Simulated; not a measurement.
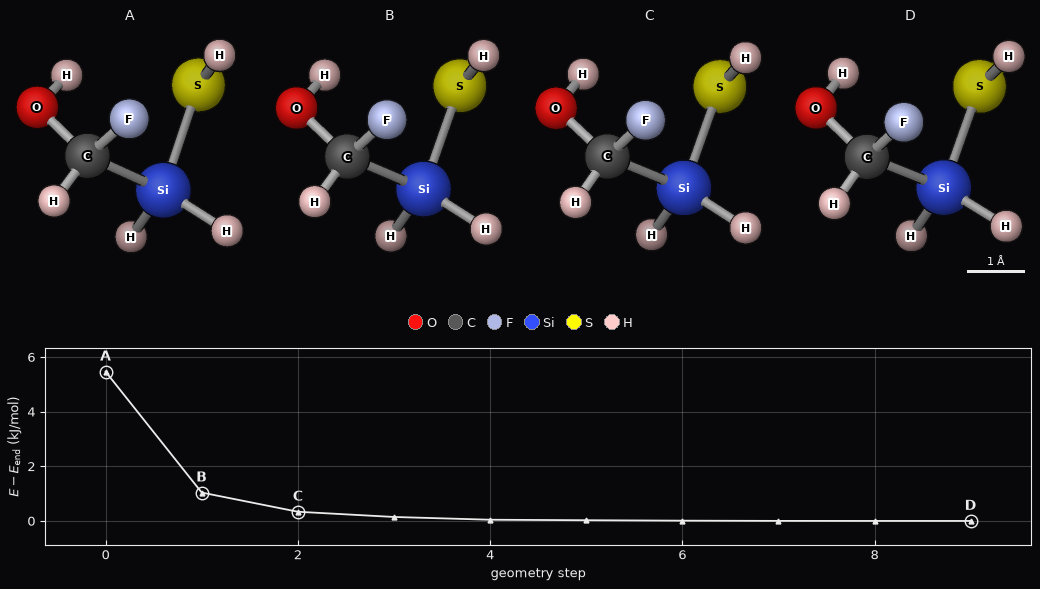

Frames of a relaxation of CH5FOSSi, marked on the history of the run. The picture is a ball-and-stick view, seen at a tilt.

The start comes from PBE-D4/def2-SVP.

Theory: RKS PBE0-D4/def2-TZVP. Set-up: force threshold 0.005 eV/Å; at most 150 steps.

Describe the path.

The atom that moves furthest after the best rigid fit is an H atom (0.21 Å). By element the largest moves are H 0.21 Å, F 0.12 Å, S 0.06 Å, Si 0.05 Å, O 0.04 Å, C 0.02 Å. Near-neighbour distances that change, for instance: S–Si 2.174 → 2.141 Å, H–S 1.366 → 1.345 Å, C–F 1.422 → 1.403 Å, H–O 0.988 → 0.969 Å. Among the angles between lasting bonds that change: C–Si–S 101.6° → 105.4°, F–C–Si 104.2° → 106.5°. After 9 geometry steps the energy has fallen by 5.47 kJ/mol. The largest force component goes from 0.79 to 0.0019 eV/Å. The run took 30 s on 4 threads of Arm Neoverse V2, with other jobs on the host. From step 0 to 1: an H atom moves most (0.08 Å), energy −4.43 kJ/mol. From step 1 to 2: an H atom moves most (0.06 Å), energy −0.70 kJ/mol. From step 2 to 9: an H atom moves most (0.08 Å), energy −0.34 kJ/mol.
